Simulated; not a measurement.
**Run report: Ga2SbAs, elastic-constant calculation (part 1 of 2)**

System: Ga2SbAs (R3m, 4 atoms in the cell).
Method: DFT PBE, scalar-relativistic, plane waves, PAW.

The run did not end well. It belongs to a series of runs on one base structure; here: elastic constants, atoms clamped. Figures and captions count atoms from 1; the log counts them from 0 in places.

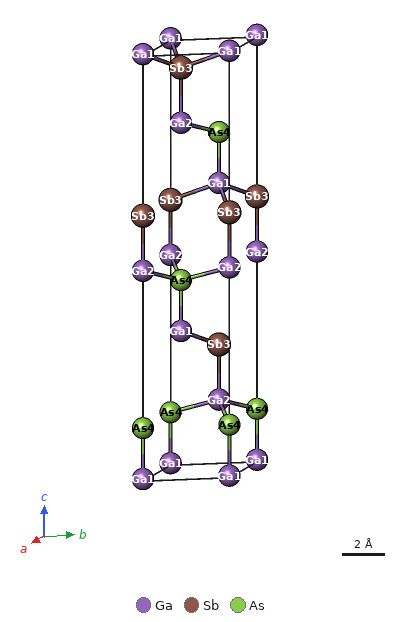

Figure 1. The input geometry (ball-and-stick view of the cell 3 times as large as that of the calculation, set on its symmetry axes, seen slightly off an axis; atoms are numbered from 1 in the order of the input). An atom can appear more than once, as a periodic image.

## Input
```yaml
crystal:
  lattice:
    - [2.1179343524, 1.2227899685, 6.9205945971]
    - [-2.1179343524, 1.2227899685, 6.9205945971]
    - [0.0, -2.445579937, 6.9205945971]
  atoms:
    - { symbol: Ga, position: [-0.0051032198, -0.0051032198, -0.0051032198] }
    - { symbol: Ga, position: [0.5048258926, 0.5048258926, 0.5048258926] }
    - { symbol: Sb, position: [0.3751823402, 0.3751823402, 0.3751823402] }
    - { symbol: As, position: [0.875094997, 0.875094997, 0.875094997] }
basis:
  ecutwfc: 420
kpoints:
  mp_grid: { grid: [12, 12, 12] }
hamiltonian:
  xc: pbe
scf:
  occupations: { method: fermi_dirac, width: 0.15 }
output:
  forces: true
  stress: true
  eigenvalues: true
elastic:
  mode: clamped_ion
  amplitude: 0.005
  stencil: two_point
```

Hardware: 2 threads of Intel Xeon @ 2.50GHz (Skylake/Cascade Lake), 189 GiB of memory available, shared host.

Launch command:
```bash
dft run input.yaml --threads 2 --pin off --max-ram 7168MiB --backend cpu --events-out ev --progress --plain --runs-dir out
```

## Log
```
band count auto-derived: 37 (N_el = 56.0; filled up to band 28; 34 by the electrons, moments and atoms)
Engine: dft, x86_64-unknown-linux-gnu
Pseudopotentials: kind: paw
Pseudopotential: Ga, paw, valence charge 13, recommended cutoff 420 eV (normal), Ga.paw
Pseudopotential: Sb, paw, valence charge 15, recommended cutoff 420 eV (normal), Sb.paw
Pseudopotential: As, paw, valence charge 15, recommended cutoff 420 eV (normal), As.paw
Functional definition: PBE
  parameter kappa = 0.804
  parameter beta = 0.06672455060314922
  exchange = pbe_x(kappa = kappa, mu = beta*pi^2/3)
  correlation = pbe_c(beta = beta)
Crystal: 4 atoms, lattice volume = 107.537 Å³
Basis set: ecut = 420 eV, 2123 PW (Γ), exchange–correlation on 100×100×100 points (8 copies of the dense FFT grid, shifted against one another)
Bands: 37, of which v1, the nominal top of the filled ones, is band 28 counted from 1 (27 counted from 0)
Symmetry: 6 space group operations
Space group: R3m (ITA 160), of the structure as read, at distance tolerance 4.8e-5 Å
k-points: 189 of 1728 (time reversal used)
Non-local potential: Ga, projectors of the file, l = 0: 2, l = 1: 2, l = 2: 3, l = 3: 1
Non-local potential: Sb, projectors of the file, l = 0: 2, l = 1: 2, l = 2: 2, l = 3: 2
Non-local potential: As, projectors of the file, l = 0: 2, l = 1: 2, l = 2: 3, l = 3: 1
PAW form: soft (Blöchl's): semilocal exchange-correlation on the pseudo side does not see the compensation charge
PAW one-centre angular grid: Ga, 590 points (default); XC on 64 Gauss nodes
PAW one-centre angular grid: Sb, 590 points (default); XC on 64 Gauss nodes
PAW one-centre angular grid: As, 590 points (default); XC on 64 Gauss nodes
Initial density: superposition of atomic densities (neutral atoms: chi_scale 0, normalization atom), corrected by the library's trained network
Initial wavefunctions: pseudopotential atomic-orbital guess
Functional: x = pbe(κ = 0.804, μ = 0.2195149727645171), c = pbe(β = 0.06672455060314922)
SCF iter   1: F=—  HF=-18907.574835 eV  |F-HF|=—  |Δ(HF+E_count)|=         —  Δρ=2.21e-3  dr2=1.54e-2  ethr=1.77e-3  ⟨swp⟩=7.0  Hψ=29502  notcnv=0
preconditioner: auto → Kerker (q_TF=auto, 2.447 Å⁻¹)  [metal: Δε(μ)=0.046 eV  Ē_g=15.170 eV  σ=0.150 eV  W_gap=0.08  n_scr=28 (ndim 8)  ℏωp=21.5 eV  f_vac=0.102  D(μ)=0.19/eV (n_scr^D=0)]
SCF iter   2: F=—  HF=-18907.570770 eV  |F-HF|=—  |Δ(HF+E_count)|=   4.06e-3  Δρ=1.42e-3  dr2=6.86e-3  ethr=2.75e-5  ⟨swp⟩=2.1  Hψ=9987  notcnv=0
SCF iter   3: F=—  HF=-18907.570082 eV  |F-HF|=—  |Δ(HF+E_count)|=   6.88e-4  Δρ=1.01e-3  dr2=2.09e-3  ethr=1.23e-5  ⟨swp⟩=2.0  Hψ=9950  notcnv=0
SCF iter   4: F=—  HF=-18907.569220 eV  |F-HF|=—  |Δ(HF+E_count)|=   8.62e-4  Δρ=4.65e-4  dr2=5.67e-4  ethr=3.73e-6  ⟨swp⟩=2.0  Hψ=10129  notcnv=0
SCF iter   5: F=—  HF=-18907.569190 eV  |F-HF|=—  |Δ(HF+E_count)|=   3.02e-5  Δρ=1.86e-4  dr2=1.57e-4  ethr=1.01e-6  ⟨swp⟩=2.1  Hψ=10237  notcnv=0
SCF iter   6: F=—  HF=-18907.569198 eV  |F-HF|=—  |Δ(HF+E_count)|=   8.84e-6  Δρ=1.01e-4  dr2=2.02e-5  ethr=2.80e-7  ⟨swp⟩=2.3  Hψ=11598  notcnv=0
SCF iter   7: F=—  HF=-18907.569197 eV  |F-HF|=—  |Δ(HF+E_count)|=   1.18e-6  Δρ=6.36e-5  dr2=6.43e-6  ethr=3.61e-8  ⟨swp⟩=2.0  Hψ=12143  notcnv=0
SCF iter   8: F=—  HF=-18907.569198 eV  |F-HF|=—  |Δ(HF+E_count)|=   7.01e-7  Δρ=2.20e-5  dr2=1.48e-6  ethr=1.15e-8  ⟨swp⟩=2.0  Hψ=12175  notcnv=0
SCF iter   9: F=—  HF=-18907.569160 eV  |F-HF|=—  |Δ(HF+E_count)|=   3.82e-5  Δρ=1.78e-5  dr2=4.66e-7  ethr=2.65e-9  ⟨swp⟩=2.0  Hψ=10301  notcnv=0
SCF iter  10: F=—  HF=-18907.569160 eV  |F-HF|=—  |Δ(HF+E_count)|=   5.93e-9  Δρ=8.27e-6  dr2=1.63e-7  ethr=8.31e-10  ⟨swp⟩=2.0  Hψ=10268  notcnv=0
SCF iter  11: F=—  HF=-18907.569160 eV  |F-HF|=—  |Δ(HF+E_count)|=   9.94e-8  Δρ=3.70e-6  dr2=3.09e-8  ethr=2.91e-10  ⟨swp⟩=2.0  Hψ=9428  notcnv=0
SCF iter  12: F=—  HF=-18907.569160 eV  |F-HF|=—  |Δ(HF+E_count)|=   2.52e-8  Δρ=1.36e-6  dr2=3.59e-9  ethr=5.51e-11  ⟨swp⟩=2.0  Hψ=10397  notcnv=0
SCF iter  13: F=—  HF=-18907.569160 eV  |F-HF|=—  |Δ(HF+E_count)|=   5.61e-9  Δρ=2.98e-7  dr2=1.22e-10  ethr=6.41e-12  ⟨swp⟩=2.0  Hψ=8514  notcnv=0
SCF iter  14: F=—  HF=-18907.569160 eV  |F-HF|=—  |Δ(HF+E_count)|=  2.44e-10  Δρ=1.23e-7  dr2=1.71e-11  ethr=2.17e-13 (applied; sched 1.00e-12)  ⟨swp⟩=2.0  Hψ=12294  notcnv=0  defer=16
SCF iter  15: F=—  HF=-18907.569160 eV  |F-HF|=—  |Δ(HF+E_count)|=  3.27e-11  Δρ=5.12e-8  dr2=4.13e-12  ethr=3.05e-14 (applied; sched 1.00e-12)  ⟨swp⟩=2.0  Hψ=12286  notcnv=0  defer=122
SCF iter  16: F=—  HF=-18907.569160 eV  |F-HF|=—  |Δ(HF+E_count)|=    0.00e0  Δρ=1.85e-8  dr2=7.23e-13  ethr=7.38e-15 (applied; sched 1.00e-12)  ⟨swp⟩=2.0  Hψ=12301  notcnv=0  defer=126
SCF iter  17: F=—  HF=-18907.569160 eV  |F-HF|=—  |Δ(HF+E_count)|=  3.64e-12  Δρ=7.10e-9  dr2=1.24e-13  ethr=1.29e-15 (applied; sched 1.00e-12)  ⟨swp⟩=2.0  Hψ=10386  notcnv=0  defer=126
SCF iter  18: F=-18907.569160 eV  HF=-18907.569160 eV  |F-HF|=7.28e-12  |Δ(HF+E_count)|=  3.64e-12  Δρ=3.23e-9  dr2=1.72e-14  ethr=1.00e-12  ⟨swp⟩=7.1  Hψ=24001  notcnv=0
SCF 1 converged in 18 iterations: F = -18907.569160 eV  dr2 = 1.72e-14
  greatest PAW one-centre occupation: 0.999 electrons in one spin orbital (limit 2), on the As atom at site 3 (counted from 0), in its partial waves of l = 2
Crystal: 4 atoms, lattice volume = 107.000 Å³
Basis set: ecut = 420 eV, 2107 PW (Γ), exchange–correlation on 100×100×100 points (8 copies of the dense FFT grid, shifted against one another)
Symmetry: 2 space group operations
k-points: 476 of 1728 (time reversal used)
Initial density: handed on by an earlier stage of this run
Initial wavefunctions: those handed on with the density
iter 1 solved again at ethr=1.97e-7 eV; its pass at ethr=3.10e-3 eV (dr2=1.10e-4 eV) is discarded
SCF iter   1: F=—  HF=-18907.568262 eV  |F-HF|=—  |Δ(HF+E_count)|=         —  Δρ=2.68e-4  dr2=1.02e-4  ethr=1.97e-7  ⟨swp⟩=3.6  Hψ=87367  notcnv=0  defer=52
preconditioner: auto → Kerker (q_TF=auto, 2.449 Å⁻¹)  [metal: Δε(μ)=0.044 eV  Ē_g=15.180 eV  σ=0.150 eV  W_gap=0.07  n_scr=28 (ndim 8)  ℏωp=21.5 eV  f_vac=0.091  D(μ)=0.20/eV (n_scr^D=0)]
SCF iter   2: F=—  HF=-18907.568255 eV  |F-HF|=—  |Δ(HF+E_count)|=   7.87e-6  Δρ=1.76e-4  dr2=5.20e-5  ethr=1.82e-7  ⟨swp⟩=1.0  Hψ=17267  notcnv=0  defer=52
SCF iter   3: F=—  HF=-18907.568249 eV  |F-HF|=—  |Δ(HF+E_count)|=   5.65e-6  Δρ=3.88e-5  dr2=4.15e-6  ethr=9.28e-8  ⟨swp⟩=2.0  Hψ=20385  notcnv=0  defer=52
SCF iter   4: F=—  HF=-18907.568210 eV  |F-HF|=—  |Δ(HF+E_count)|=   3.87e-5  Δρ=2.79e-5  dr2=1.36e-6  ethr=7.41e-9  ⟨swp⟩=2.0  Hψ=23465  notcnv=0  defer=52
SCF iter   5: F=—  HF=-18907.568210 eV  |F-HF|=—  |Δ(HF+E_count)|=   1.20e-7  Δρ=1.04e-5  dr2=3.86e-7  ethr=2.43e-9  ⟨swp⟩=2.0  Hψ=23467  notcnv=0  defer=52
SCF iter   6: F=—  HF=-18907.568210 eV  |F-HF|=—  |Δ(HF+E_count)|=   1.28e-7  Δρ=4.08e-6  dr2=4.81e-8  ethr=6.89e-10  ⟨swp⟩=2.0  Hψ=23696  notcnv=0  defer=52
SCF iter   7: F=—  HF=-18907.568210 eV  |F-HF|=—  |Δ(HF+E_count)|=   1.02e-8  Δρ=2.02e-6  dr2=1.61e-8  ethr=8.59e-11  ⟨swp⟩=2.0  Hψ=30733  notcnv=0  defer=52
SCF iter   8: F=—  HF=-18907.568210 eV  |F-HF|=—  |Δ(HF+E_count)|=  3.64e-10  Δρ=1.18e-6  dr2=4.81e-9  ethr=2.88e-11  ⟨swp⟩=2.0  Hψ=30446  notcnv=0  defer=52
SCF iter   9: F=—  HF=-18907.568210 eV  |F-HF|=—  |Δ(HF+E_count)|=  8.44e-10  Δρ=5.30e-7  dr2=8.47e-10  ethr=8.60e-12  ⟨swp⟩=2.0  Hψ=30646  notcnv=0  defer=52
SCF iter  10: F=—  HF=-18907.568210 eV  |F-HF|=—  |Δ(HF+E_count)|=  5.02e-10  Δρ=4.31e-7  dr2=1.63e-10  ethr=1.51e-12  ⟨swp⟩=2.0  Hψ=25992  notcnv=0  defer=52
SCF iter  11: F=—  HF=-18907.568210 eV  |F-HF|=—  |Δ(HF+E_count)|=  2.91e-11  Δρ=1.69e-7  dr2=3.83e-11  ethr=2.91e-13 (applied; sched 1.00e-12)  ⟨swp⟩=2.0  Hψ=25849  notcnv=0  defer=295
SCF iter  12: F=—  HF=-18907.568210 eV  |F-HF|=—  |Δ(HF+E_count)|=  2.91e-11  Δρ=6.55e-8  dr2=5.79e-12  ethr=6.84e-14 (applied; sched 1.00e-12)  ⟨swp⟩=2.0  Hψ=26092  notcnv=0  defer=344
SCF iter  13: F=—  HF=-18907.568210 eV  |F-HF|=—  |Δ(HF+E_count)|=  3.64e-12  Δρ=2.66e-8  dr2=1.15e-12  ethr=1.03e-14 (applied; sched 1.00e-12)  ⟨swp⟩=2.0  Hψ=23752  notcnv=0  defer=345
SCF iter  14: F=—  HF=-18907.568210 eV  |F-HF|=—  |Δ(HF+E_count)|=  7.28e-12  Δρ=1.95e-8  dr2=4.49e-13  ethr=2.05e-15 (applied; sched 1.00e-12)  ⟨swp⟩=2.0  Hψ=23629  notcnv=0  defer=345
SCF iter  15: F=—  HF=-18907.568210 eV  |F-HF|=—  |Δ(HF+E_count)|=  3.64e-12  Δρ=6.62e-9  dr2=1.48e-13  ethr=8.02e-16 (applied; sched 1.00e-12)  ⟨swp⟩=2.0  Hψ=23508  notcnv=0  defer=345
SCF iter  16: F=-18907.568210 eV  HF=-18907.568210 eV  |F-HF|=7.28e-12  |Δ(HF+E_count)|=    0.00e0  Δρ=2.47e-9  dr2=3.47e-14  ethr=1.00e-12  ⟨swp⟩=4.0  Hψ=49683  notcnv=0
SCF 2 converged in 16 iterations: F = -18907.568210 eV  dr2 = 3.47e-14
Crystal: 4 atoms, lattice volume = 108.075 Å³
Basis set: ecut = 420 eV, 2127 PW (Γ), exchange–correlation on 100×100×100 points (8 copies of the dense FFT grid, shifted against one another)
iter 1 solved again at ethr=1.61e-9 eV; its pass at ethr=3.10e-3 eV (dr2=9.03e-7 eV) is discarded
```

Run time: the PBE elastic-constant run behind this (4 atoms in its input) was stopped at its time limit after 15 min of wall time on 2 threads of Intel Xeon at 2.5 GHz (Skylake/Cascade Lake). The machine was shared with other jobs. The program was a development build.
